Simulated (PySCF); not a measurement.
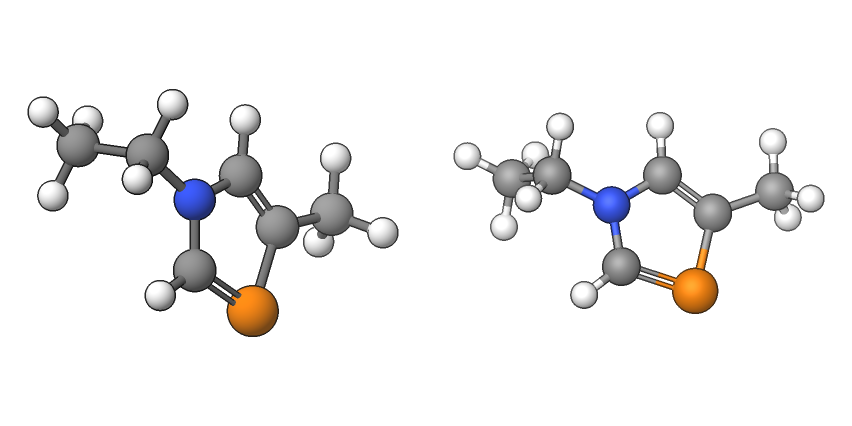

Both panels show the same species. Colours: carbon grey, nitrogen blue, phosphorus orange, hydrogen white.

Computed geometry: GFN2-xTB optimisation. No frequency run is at hand to confirm it as a minimum.

Description:

The molecule is C₆H₁₀NP. As SMILES it reads `CCn1cpc(C)c1`. Independent rings (smallest set): 1 of 5 members, 1 of them aromatic. This geometry has C1 symmetry. Coordination: 3 C tetrahedral; 1 N trigonal planar; 3 C trigonal planar; 1 P bent.

More results for the same structure follow; atom numbers are the same in all pictures, views and colours differ.

### Quadrupole coupling

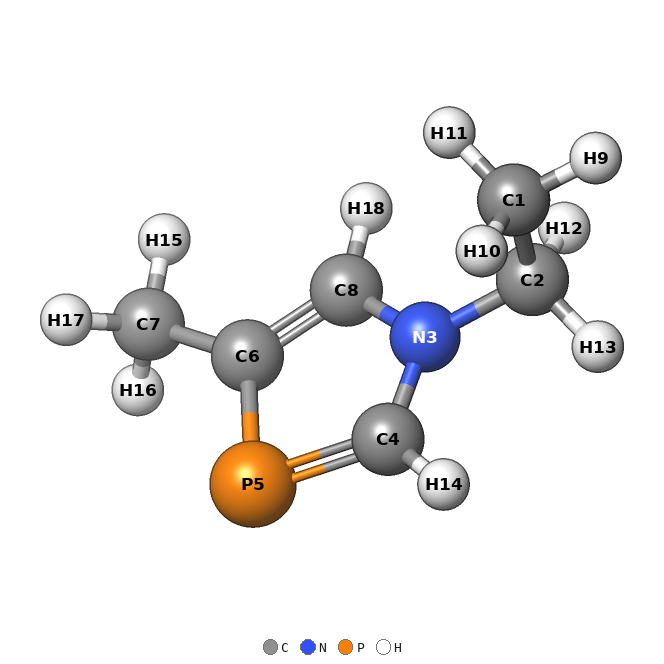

No frequency run is at hand to confirm it as a minimum. Electric field gradients from the ground-state density, PBE0/pcSseg-1 (PySCF 2.14.0), non-relativistic apart from any core potentials.

Give the largest field-gradient component, the quadrupole coupling constant and the asymmetry for 14N at N3 (Q = 20.44 mb), 2H at H9 (Q = 2.86 mb), 2H at H10 (Q = 2.86 mb).

```tsv
atom	V_zz (a.u.)	e²qQ/h (MHz)	η
N3	−0.556	−2.67	0.22
H9	0.316	0.212	0.03
H10	0.312	0.210	0.03
```

### Electronic properties

No frequency run is at hand to confirm it as a minimum. Properties computed with PBE0/def2-SVPD, gas phase (PySCF 2.14.0). Excitations: vertical, linear response.

> Give the mean static polarisability at this level.

102.7 bohr³.

> Give the brightest of the 6 lowest singlets at this level.

5.46 eV.

> What is the dipole moment?

3.75 D.

> Estimate the HOMO energy (Kohn–Sham orbital).

−6.16 eV.

### Bond orders

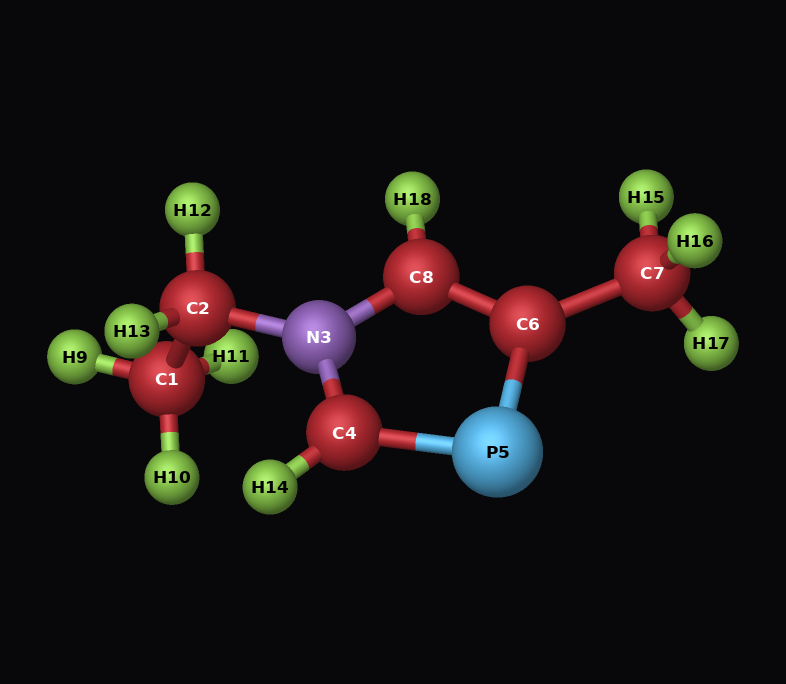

Every bond is drawn as one stick. No frequency run is at hand to confirm it as a minimum. Method: PBE0/pcSseg-1 (PySCF 2.14.0).

> Which bond between heavy atoms has the lowest Mayer bond order?

C2–N3, 0.92, at 1.441 Å.

List the Mayer bond orders of C1–C2, C2–N3, N3–C4, N3–C8, C4–P5, P5–C6, C6–C7, C6–C8 (bonds between heavy atoms, one of each equivalent set).

```
 bond  Mayer order  length (Å)
C1–C2         1.05       1.528
C2–N3         0.92       1.441
N3–C4         1.21       1.350
N3–C8         1.10       1.357
C4–P5         1.43       1.716
P5–C6         1.21       1.773
C6–C7         1.06       1.495
C6–C8         1.50       1.364
```

The geometry is semi-empirical. Around P such bond lengths and angles can be off by a tenth of an ångström or more and by several degrees, and values that hang on the shape move with them.

Wall-clock times with 18 atoms in the input: PBE0/pcSseg-1 NMR shielding, 26 s; TDDFT PBE0/def2-SVPD, 41 s. They ran on one thread of Arm Neoverse V2. This isn't a like-for-like benchmark. The hosts were shared with other jobs.
